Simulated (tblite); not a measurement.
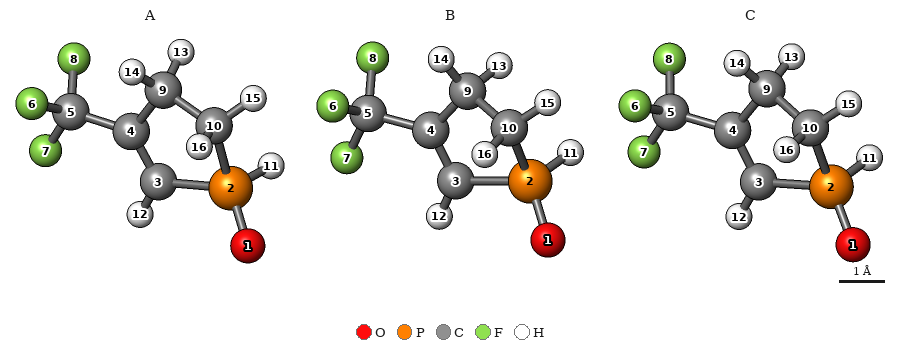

3 geometries from one relaxation of C5H6F3OP, in shuffled order. The picture is a ball-and-stick view, seen at a tilt.

All numbers below come from GFN2-xTB geometry optimisation, gas phase in tblite. 

> Order the frames from highest to lowest energy.

B, C, A. They are steps 0, 20, 53, at +15.3 kcal/mol, +0.79 kcal/mol relative to the last. The largest move after the best rigid fit is that of H13, 0.55 Å. By element the largest moves are H 0.55 Å, F 0.18 Å, O 0.17 Å, P 0.17 Å, C 0.16 Å. Among the contacts that change: C4–C9 1.453 → 1.504 Å, C9–H13 1.139 → 1.094 Å, C5–F8 1.384 → 1.346 Å, C5–F6 1.371 → 1.344 Å. Bond angles that change, for instance: P2–C10–C9 95.0° → 106.1°, C10–C9–H13 103.6° → 110.9°, F7–C5–F8 113.8° → 106.7°. Among other motions, torsion angles change about C9–C10 by about 20°. The energy falls by 15.3 kcal/mol in 53 geometry steps.
